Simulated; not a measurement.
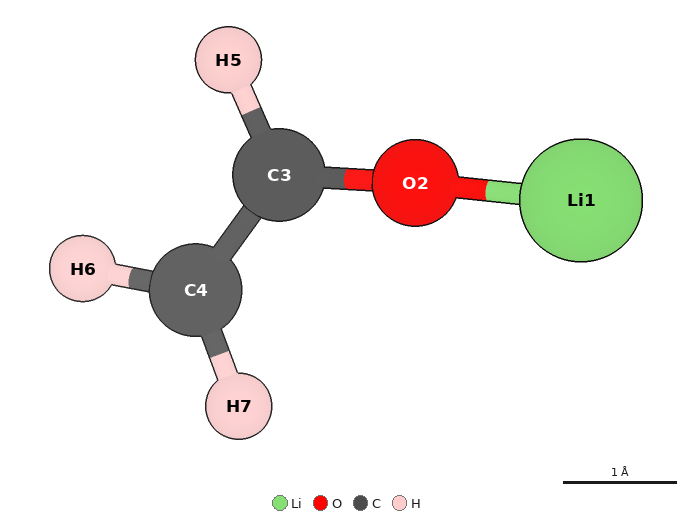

The atoms are numbered. The geometry was computed by an optimisation with PBE-D4/def2-SVP. No frequency run is at hand to confirm it as a minimum.

Give these bond angles: Li1–O2–C3, O2–C3–C4, O2–C3–H5, C4–C3–H5, C3–C4–H6, C3–C4–H7, H6–C4–H7.

```
    angle  degrees
Li1–O2–C3    177.5
 O2–C3–C4    127.2
 O2–C3–H5    115.3
 C4–C3–H5    117.5
 C3–C4–H6    120.1
 C3–C4–H7    121.3
 H6–C4–H7    118.6
```

Cost: the run behind this (7 atoms in its input) took 10 s of wall time on 2 threads of Arm Neoverse V2. The host was shared, and the program was a development build.
